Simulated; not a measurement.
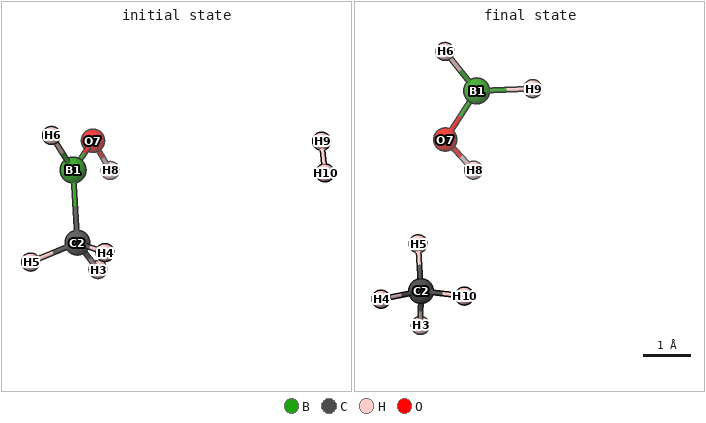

The two relaxed end points of a path for CH7BO, made up at the start of CH5BO and H2. A ball-and-stick model, seen at a tilt.

All numbers below come from an electronic-structure code, RKS BLYP/6-31G*.

Set-up: 9 movable images; climbing image; force threshold 0.05 eV/Å; iteration limit 60.

Start:
```xyz
10

B    -0.0854    0.7933    0.1971
C    -0.1821    0.8621    1.7755
H    -1.1929    0.6912    2.1917
H     0.5009    0.1207    2.2326
H     0.1702    1.8470    2.1374
H     0.9572    0.9639   -0.3842
O    -1.1508    0.5410   -0.6285
H    -1.9779    0.4077   -0.1170
H     0.2745   -4.8003    0.4040
H     0.4145   -4.8453    1.1378
```

End:
```xyz
10

B     0.0789   -0.6002   -1.5435
C    -0.2143   -0.1606    3.0579
H    -1.2228    0.0439    3.4514
H     0.5209    0.4424    3.6118
H    -0.1708    0.1031    1.9896
H     1.0342   -0.0456   -2.0157
O    -0.6644    0.1337   -0.6607
H    -1.4282   -0.3717   -0.3108
H    -0.2257   -1.7350   -1.8205
H     0.0204   -1.2286    3.1868
```

Question: What barrier does the band find between them, and by what path?

Answer: The energy climbs by 44.5 kcal/mol to image 5 and then falls by 51.5 kcal/mol, so the end point sits at −7.0 kcal/mol. Breaking: B1–C2 (1.58 → 1.82 at the top → 4.63 Å), H9–H10 (0.75 → 1.07 at the top → 5.04 Å). Forming: B1–H9 (5.61 → 1.34 at the top → 1.21 Å), C2–H10 (5.77 → 1.49 at the top → 1.10 Å). The band converged in 16 iterations, with a climbing image at the top. At the top, the vibrational analysis gives one imaginary mode (1228i cm⁻¹), as a transition state must have.

Energies of the converged images:

| image | path (Å) | E (kcal/mol) |
| --- | --- | --- |
| 0 | 0.00 | 0.0 |
| 1 | 1.36 | 0.0 |
| 2 | 2.73 | -0.3 |
| 3 | 4.09 | 0.0 |
| 4 | 5.45 | 4.6 |
| 5 | 6.81 | 44.5 |
| 6 | 7.83 | 3.3 |
| 7 | 8.86 | -5.3 |
| 8 | 9.88 | -6.4 |
| 9 | 10.90 | -6.8 |
| 10 | 11.93 | -7.0 |

The geometry at the top of the path:

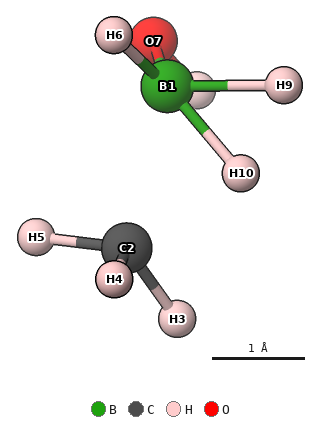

Limits of the set-up: the start holds two separate molecules, 5.1 Å apart at their closest, whose relative position is a soft coordinate and is computed without a dispersion correction.

Wall time of the runs: BLYP/6-31G* vibrational analysis, 28 s; BLYP/6-31G* path search (10 atoms), 1.8 min. They ran on one thread of Intel Xeon 6975P-C (Granite Rapids). Launch command: `dft run input.yaml --threads 1 --pin off --max-ram 2048MiB --backend cpu --events-out ev --progress --plain --runs-dir out`. The times give a sense of scale, and aren't a controlled comparison. The hosts were shared, so the times are rough. The program was a development build.
